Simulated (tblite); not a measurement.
Frequency calculation, with input and output: C₂H₁₃ClSi₄

System: C₂H₁₃ClSi₄.
Method: GFN2-xTB harmonic vibrations, gas phase (tblite 0.8.0).

It belongs to a series of runs on one base structure; here: H on Si replaced by CH2Cl.

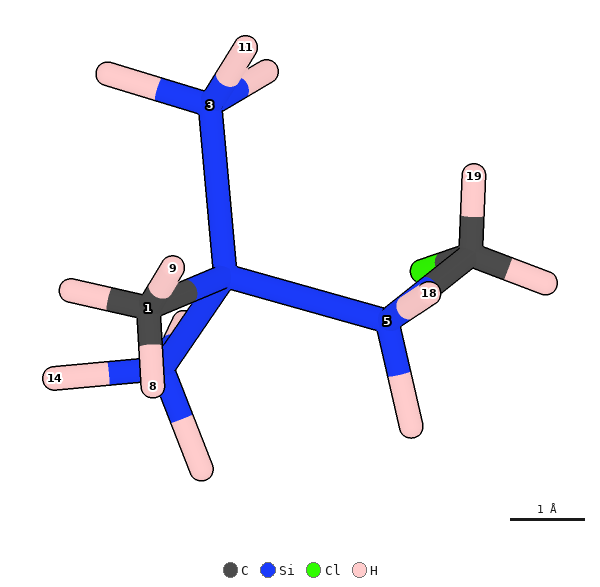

Figure 1. The structure (stick view, seen at a tilt; atoms are numbered from 1 in the order of the input). Bond lengths as drawn: C–Cl 1.79 Å, C–H 1.09 Å, C–Si 1.92 Å, H–Si 1.46 to 1.47 Å and Si–Si 2.34 to 2.35 Å.

Input:
```
{"job": {"kind": "ir", "xc": "GFN2-xTB", "basis": "xTB"}, "charge": 0, "multiplicity": 1}
C     -0.967015    -1.574634    -1.571816
Si    -0.397724    -0.156765    -0.405015
Si    -1.973974    -0.044350     1.330754
Si    -0.303558     1.801317    -1.696349
Si     1.714391    -0.819074     0.367611
C      2.069322     0.252580     1.916834
Cl     1.692753     1.958834     1.542893
H     -0.274784    -1.715419    -2.397099
H     -1.043853    -2.522707    -1.047237
H     -1.942348    -1.359625    -1.998900
H     -2.071479    -1.292045     2.097591
H     -1.637060     1.005246     2.293160
H     -3.329457     0.244937     0.853024
H     -1.379251     1.854801    -2.693355
H     -0.444030     2.997675    -0.867304
H      0.950750     1.930969    -2.443516
H      2.843423    -0.564244    -0.538766
H      1.929405    -2.195264     0.847238
H      1.449878    -0.019165     2.767884
H      3.109464     0.227610     2.229033
```

The first line tells a small driver script what to run in tblite; the rest is the geometry in Å.

Command:
```bash
OMP_NUM_THREADS=1 python <driver script> task.json out
```

What the program printed:
```
mode    cm-1     km/mol
  1      12.0      0.09
  2      25.9      0.01
  3      35.9      0.45
  4      65.7      0.85
  5      71.5      0.96
  6      82.9      1.76
  7     101.7      2.17
  8     127.3      5.20
  9     141.8      1.85
 10     142.8      8.39
 11     146.2      7.61
 12     216.3      0.23
 13     320.9      5.25
 14     349.8      6.95
 15     388.8      5.97
 16     393.7     10.49
 17     402.6      0.32
 18     428.1     27.80
 19     469.2      0.34
 20     470.3      0.42
 21     551.5     12.48
 22     616.1    139.16
 23     686.8    164.51
 24     701.0     23.30
 25     733.7    262.64
 26     746.5   1019.23
 27     754.8     73.70
 28     785.9    363.90
 29     799.6     34.79
 30     802.2     40.33
 31     808.3     45.43
 32     813.8     85.44
 33     817.5     84.40
 34     821.6    217.18
 35     826.3    285.55
 36    1100.1      9.27
 37    1193.9      1.13
 38    1371.4      3.23
 39    1444.4      7.47
 40    1499.2      0.28
 41    1500.0      0.27
 42    2158.4    292.66
 43    2190.4    114.41
 44    2207.7    203.98
 45    2210.5    307.17
 46    2224.4    255.60
 47    2228.3    480.08
 48    2248.2     93.07
 49    2260.0    400.44
 50    2996.9     12.31
 51    3005.8      5.82
 52    3028.7     29.06
 53    3030.0     25.65
 54    3035.7      2.92
```

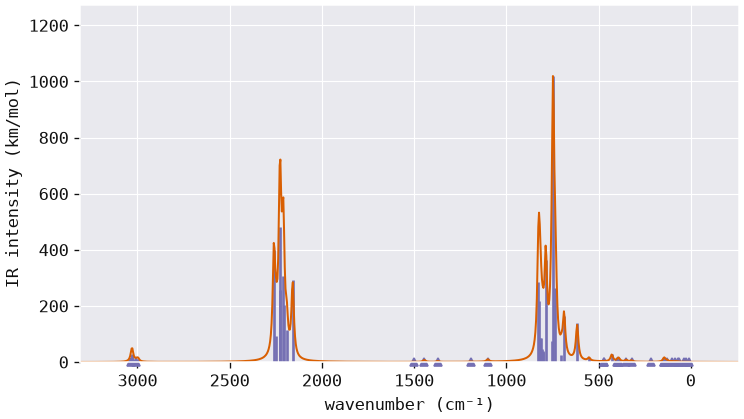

Figure 2. Harmonic infrared spectrum, unscaled: sticks (degenerate modes added up, dark ones marked on the axis) with a Lorentzian envelope of 16 cm⁻¹ full width, scaled to the tallest stick. 54 modes from 12 to 3036 cm⁻¹, none imaginary. The strongest line is at 746 cm⁻¹ (1019 km/mol).

Results in brief:

- outcome: converged
- total energy: −607.6233 eV
- zero-point energy: 80.9030 kcal/mol
- hardware: 1 CPU thread, shared host
- wall time: 1.4 s
- peak memory: 0.18 GiB

Hardware used: one thread of Arm Neoverse V1. The machine was shared with other jobs.
